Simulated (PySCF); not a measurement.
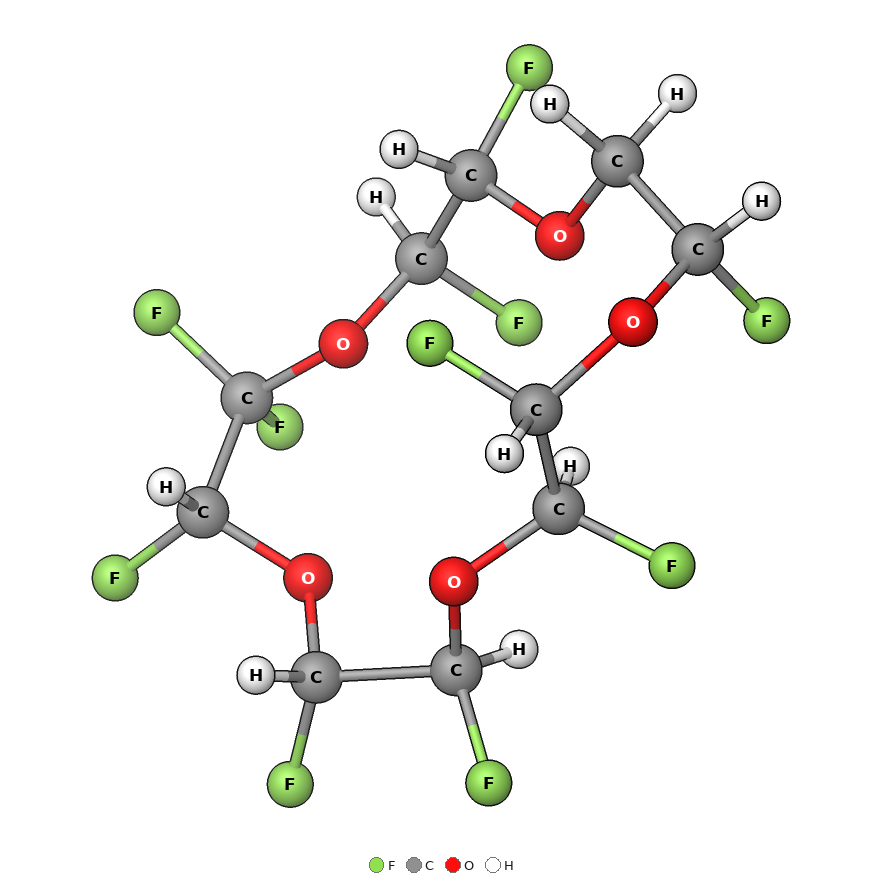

Geometry: a frame of a GFN2-xTB molecular-dynamics simulation, not a minimum. Properties computed with PBE0/6-31G*, gas phase (PySCF 2.14.0). Excitations: vertical, Tamm–Dancoff approximation.

Computed properties:

The species is C10H10F10O5 (`F[C@@H]1O[C@H](F)[C@H](F)O[C@@H](F)CO[C@@H](F)[C@@H](F)OC(F)(F)[C@@H](F)O[C@H]1F`).
- dipole moment: 4.36 D
- HOMO energy (Kohn–Sham orbital): −8.45 eV
- LUMO energy (Kohn–Sham orbital): 1.85 eV
- HOMO–LUMO gap: 10.30 eV
- lowest vertical singlet excitation: 8.88 eV
- its oscillator strength: 0.015
- brightest of the 5 lowest singlets: 9.63 eV
- its oscillator strength: 0.04

Cost: the PySCF run behind this (35 atoms in its input) needed 83 s of wall time on one thread of Arm Neoverse N1, with a peak memory of 0.65 GiB. The host was shared with other jobs.
